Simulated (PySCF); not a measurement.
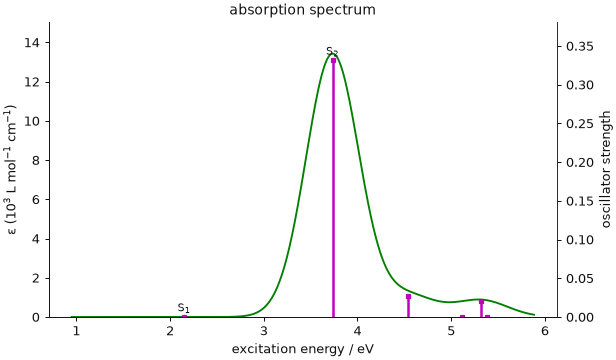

Vertical TDDFT excitations, PBE0/def2-SVPD with PySCF, at a GFN2-xTB geometry (no frequency check), gas phase. Only the first 6 singlet excitations are included; each is broadened by a Gaussian of 1/e half-width 0.40 eV. Sticks give oscillator strengths (right axis).

> Which molecule gives this spectrum?
A. C₆H₇N, SMILES C#C/C=N\C1CC1
B. C₇H₈O, SMILES C=C1C=CC(OC)=C1
C. C₆H₅FS₂, SMILES CC(=S)c1ccc(F)s1

Option C. Its lowest singlet lies at 2.15 eV (f = 0.000) and the brightest of those computed is S2 at 3.73 eV (332 nm), f = 0.331, mainly HOMO−1 → LUMO (97 %).

Known limits of this run: the tight-binding geometry is rougher than a DFT one and adds to the error; one conformer of a flexible molecule; core orbitals are frozen in the response.

Run times: 3 timed runs behind this (TDDFT PBE0/def2-SVPD; inputs of 14 to 16 atoms) needed 22 to 44 s of wall time each, on one thread of various Arm Neoverse and Intel Xeon processors. The hosts were shared with other jobs.
